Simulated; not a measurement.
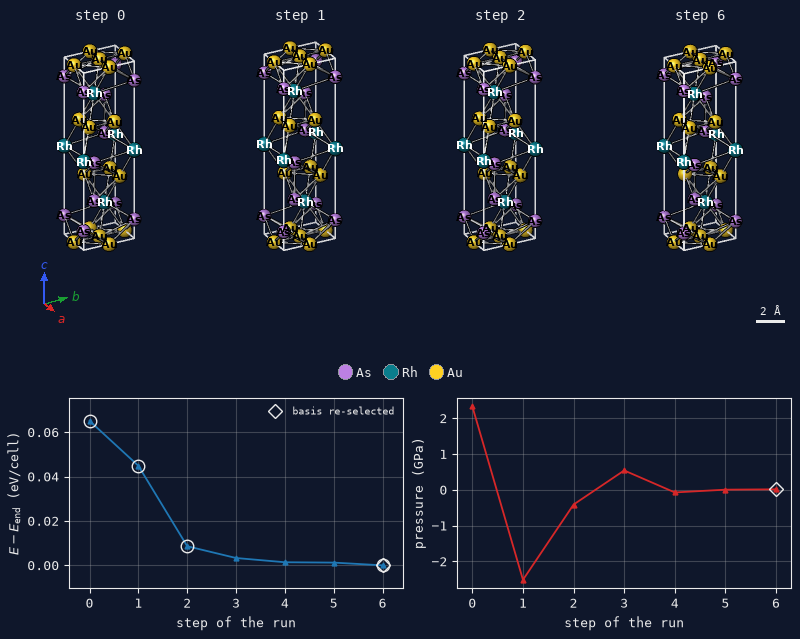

Frames of a relaxation of crystalline As2RhAu3 (built on the Mg2SiNi3-166 type type), marked on the history of the run. A ball-and-stick model of the conventional cell (3 times the calculation's cell), seen slightly off an axis. Lengths and directions refer to the drawn axes.

The calculation used DFT, r2SCAN+rVV10, plane waves, PAW. (plane-wave cutoff 500 eV; k-point mesh 6 × 6 × 6; occupations fermi dirac; smearing width 0.03 eV; no spin polarisation; cell and atoms relaxed; force threshold 0.01 eV/Å; at most 120 steps)

What happens along the run?

The energy falls by 65.2 meV per cell of the calculation in 5 accepted moves (6 points after the start). The largest force component goes from 0.2 to 0.0017 eV/Å. The pressure goes from 2.33 to 0.02 GPa. At 1 point the geometry stayed and the basis and grid were re-selected for the new cell (energy shift of 1.2 meV per cell of the calculation at most each time). The largest moves relative to the cell, 0.14 Å, are those of As atoms. Au and Rh stay in place. Cell: a = b 5.318 → 5.407 Å (+1.7 %), c 13.375 → 13.344 Å (−0.2 %). Volume +3.1 %. Some distances before and after: As–As 2.878 → 2.588 Å, As–Rh 3.171 → 3.257 Å, Au–Au 2.659 → 2.703 Å, As–Au 3.024 → 2.997 Å. The space group stays R-3m (No. 166). The run took 75 s on 2 threads of Intel(R) Xeon(R) Platinum 8488C (Sapphire Rapids) (shared host), peak memory 1.1 GiB. Energy changes below include the shifts from bases selected anew. From step 0 to 1: As atoms move most (0.07 Å), volume +4.2 %, energy −20.3 meV per cell of the calculation. From step 1 to 2: As atoms move most (0.06 Å), volume −1.0 %, energy −36.3 meV per cell of the calculation. From step 2 to 6: As atoms move most (0.02 Å), energy −8.6 meV per cell of the calculation.

```tsv
step	E − E(0), meV/atom	largest force component, eV/Å	pressure, GPa	volume, Å³/atom	note
0	0.00	0.2049	2.33	18.201	
1	-3.38	0.2521	-2.51	18.970	
2	-9.42	0.0561	-0.41	18.783	
3	-10.31	0.1071	0.54	18.733	
4	-10.63	0.0284	-0.07	18.766	
5	-10.65	0.0018	0.01	18.769	
6	-10.86	0.0017	0.02	18.769	same geometry, new basis
```
